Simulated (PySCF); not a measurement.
**C2H5FOSi, SMILES `O=CC(F)[SiH3]`: what the electrons do**

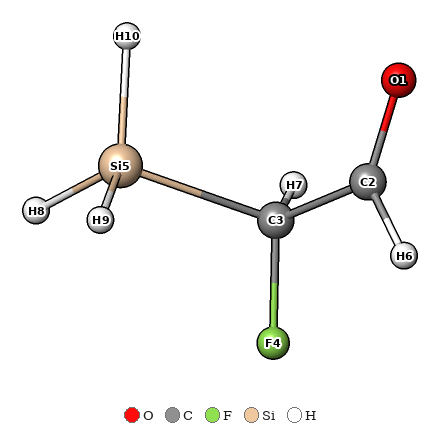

The molecule, with its atoms numbered as below. No frequency check shows the geometry to be a minimum.

Cartesian coordinates (Å):

```
O1       1.9402    0.9552   -0.0997
C2       1.3455   -0.0341    0.2383
C3       0.0942   -0.5107   -0.3856
F4      -0.2344   -1.7718    0.0749
Si5     -1.3523    0.7106    0.0646
H6       1.6716   -0.6484    1.0989
H7       0.1936   -0.5816   -1.4717
H8      -2.5401    0.1368   -0.5634
H9      -1.4674    0.7116    1.5208
H10     -0.9756    2.0075   -0.4818
```

Part 1: Removing or adding an electron

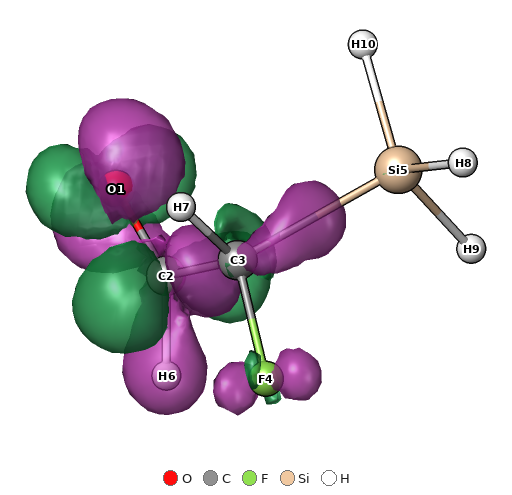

Dual descriptor f⁺ − f⁻ at ±0.05 e/Å³ (green positive, purple negative).

Computed with PySCF, PBE0/6-31G*, geometry: GFN2-xTB.

Question: Which atoms come out as electrophilic, and which as nucleophilic?

Answer: Electrophilic (positive): Si5 (+0.13) and C2 (+0.08). Nucleophilic (negative): O1 (−0.12). f⁻ (Hirshfeld-condensed) is largest on O1 (0.32); the vertical ionisation energy is 9.83 eV. f⁺ (Hirshfeld-condensed) is largest on Si5 (0.23), C2 (0.21) and O1 (0.19); the vertical electron affinity is −1.34 eV (the stability of the anion's solution wasn't checked; negative, but this basis has no diffuse functions, so it doesn't show that the anion is unbound).

Part 2: Localised orbitals

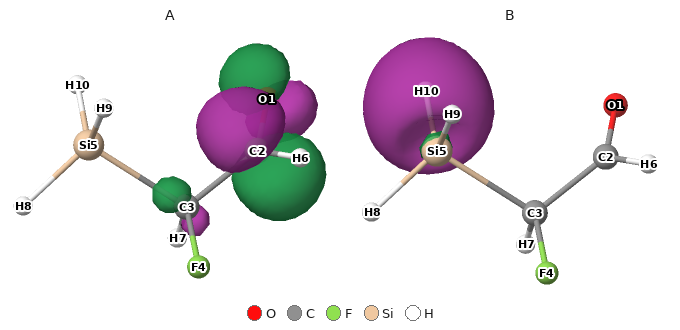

Intrinsic bond orbitals (IBO), occupied and valence-virtual; each surface holds about 80 % of the orbital's density. Energies are diagonal elements of the Fock matrix.

PySCF calculation, HF/cc-pVTZ, gas phase; geometry: GFN2-xTB.

Question: Identify each orbital.

Answer: By panel:
- A: π* orbital C2–O1, mostly on C2 (C2 66 %, O1 31 %; 6.0 eV)
- B: σ bond H10–Si5 (H10 57 %, Si5 43 %; −15.7 eV)

Question: How do all the valence pairs divide up?

Answer: 15 pairs: 9 σ bonds, 5 lone pairs and 1 two-centre π bond.

Part 3: Stretching a bond

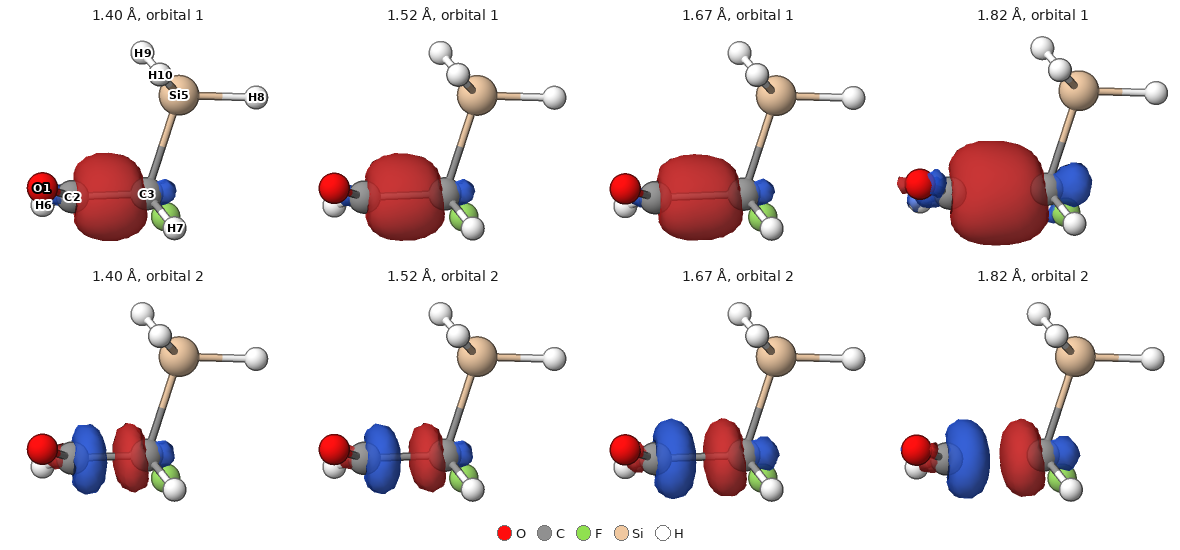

Rigid stretch of the C2–C3 bond. The two CASSCF(2,2) natural orbitals nearest half filling (orbital 1 the more occupied).

Computed with PySCF, 6-31G* basis, geometry: GFN2-xTB.

Question: How do the occupations change along the stretch?

Answer: 1.40 Å: 1.99 and 0.01; 1.52 Å: 1.98 and 0.02; 1.67 Å: 1.97 and 0.03; 1.82 Å: 1.96 and 0.04. At the longest distance computed (4.26 Å) they are 1.07 and 0.93, and the effective number of unpaired electrons is 2.0.

Question: Where does the UHF solution part from RHF?

Answer: Between 2.05 Å (⟨S²⟩ = 0, the two coincide) and 2.36 Å (⟨S²⟩ = 0.65); at 4.26 Å ⟨S²⟩ is 1.02 and UHF lies 4.8 eV below RHF.

Question: How much energy does the stretch cost?

Answer: By CASSCF, 3.8 eV from the lowest point of the scan (1.52 Å) to 4.26 Å; RHF gives 8.0 eV from its own lowest point. The fragments aren't relaxed and dynamic correlation is missing, so this isn't a bond dissociation energy.

The PySCF runs shown took 100 s, 4 s and 2.3 min on 1 thread of Intel(R) Xeon(R) Platinum 8488C (Sapphire Rapids), with other jobs on the host.
